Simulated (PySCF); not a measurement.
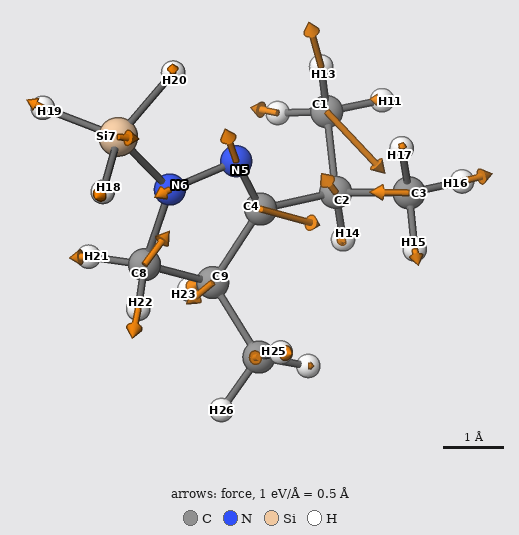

Starting geometry of C$_{7}$H$_{16}$N$_{2}$Si with the computed forces as orange arrows. Style: ball-and-stick. Shown at a tilt.

The start comes from GFN2-xTB. Its atoms were then displaced at random by about 0.01 Å.

Computed with PBE0-D3(BJ)/def2-SVP geometry optimisation, gas phase (PySCF). 

Question: What follows when this structure is relaxed?

Answer: It isn't relaxed: the largest force vector, on a C atom, is 3.02 eV/Å. The final displacements have little in common with the starting forces (cosine between the two patterns 0.03). Over 14 geometry steps the energy falls by 7.96 kcal/mol. The largest moves after the best rigid fit, 0.79 Å, are those of H atoms. Largest moves by element: H 0.79 Å, C 0.27 Å, N 0.13 Å, Si 0.04 Å. Near-neighbour distances that change, for instance: C–H 1.046 → 1.100 Å, C–H 1.066 → 1.102 Å, H–Si 1.468 → 1.499 Å, C–C 1.488 → 1.519 Å. Among the angles between lasting bonds that change: N–Si–H 103.4° → 109.8°, N–N–Si 122.4° → 118.0°, H–Si–H 113.0° → 108.6°. Among other motions, torsion angles change about N–Si by about 30°. The run took 8.1 min on 1 thread of Arm Neoverse V1, on a shared host.
